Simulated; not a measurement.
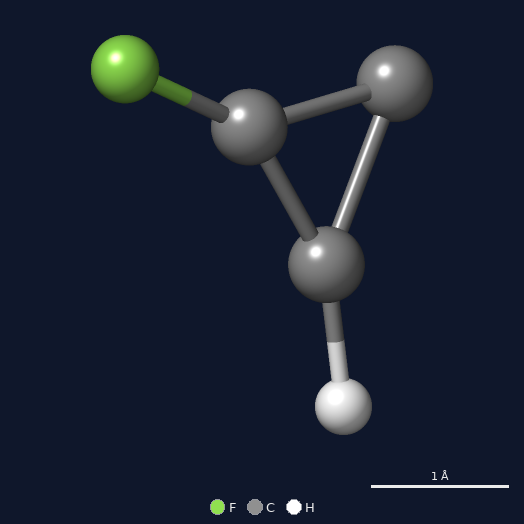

A ball-and-stick model of a molecule.

The computed structure is the end point of a PBE0-D4/def2-TZVP optimisation. No frequency run is at hand to confirm it as a minimum.

Identify the structure.

The molecule is C₃HF. The point group is Cs. All atoms lie on one plane.

The parts below concern this one geometry. Atoms keep their numbers from picture to picture.

## Geometry

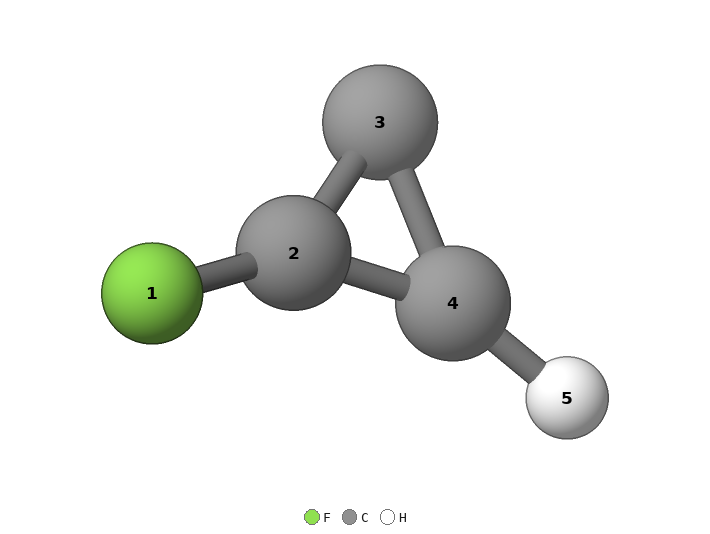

Numbered structure. No frequency run is at hand to confirm it as a minimum.

List the bonds and their lengths.

```csv
bond,length (Å)
F1–C2,1.294
C2–C3,1.387
C2–C4,1.312
C3–C4,1.432
C4–H5,1.080
```

## Electronic properties

No frequency run is at hand to confirm it as a minimum. Method: RKS PBE0-D4/def2-TZVPP.

What does the calculation give?

- HOMO energy (Kohn–Sham orbital): −7.12 eV
- LUMO energy (Kohn–Sham orbital): −1.06 eV
- HOMO–LUMO gap: 6.06 eV

## Dipole moment

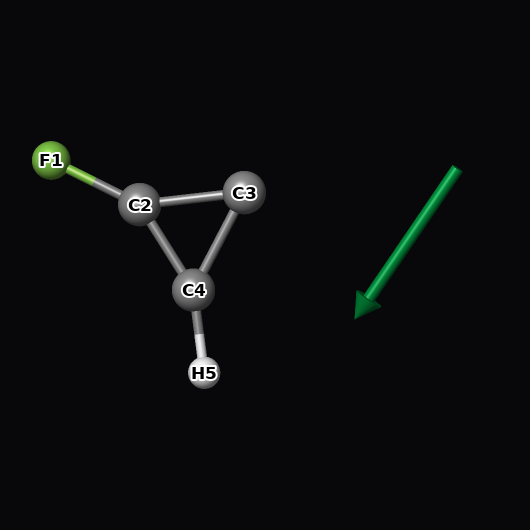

The arrow beside the molecule shows the direction of the dipole moment, from the negative to the positive end (its length means nothing). No frequency run is at hand to confirm it as a minimum. Method: RKS PBE0-D4/def2-TZVP.

> How large is the dipole moment?

3.05 D; it points from the side of C3 to the side of H5 (the outermost atoms at the two ends).

## Charges

The questions are on Mulliken charges. No frequency run is at hand to confirm it as a minimum. Level of theory: RKS PBE0-D4/def2-TZVP.

> Which atom carries the highest charge (most positive or least negative)?

C2 (0.30 e).

> And the lowest?

C3 (−0.30 e).

Give the Mulliken charges atom by atom.

| atom | value (e) |
| --- | --- |
| F1 | −0.12 |
| C2 | 0.30 |
| C3 | −0.30 |
| C4 | −0.06 |
| H5 | 0.18 |

Mulliken values depend strongly on the basis set and can even reverse the polarity of a bond.

Wall-clock times with 5 atoms in the input: PBE0-D4/def2-TZVPP, 0.7 s; PBE0-D4/def2-TZVP relaxation, 6 s. They ran on 2 threads of Intel Xeon 6975P-C. Launch command: `dft run in.yaml --threads 2 --pin off --events-out ev --progress --plain --max-ram 4352MiB`. The times give a sense of scale, and aren't a controlled comparison. The hosts were shared, and the program was a development build.
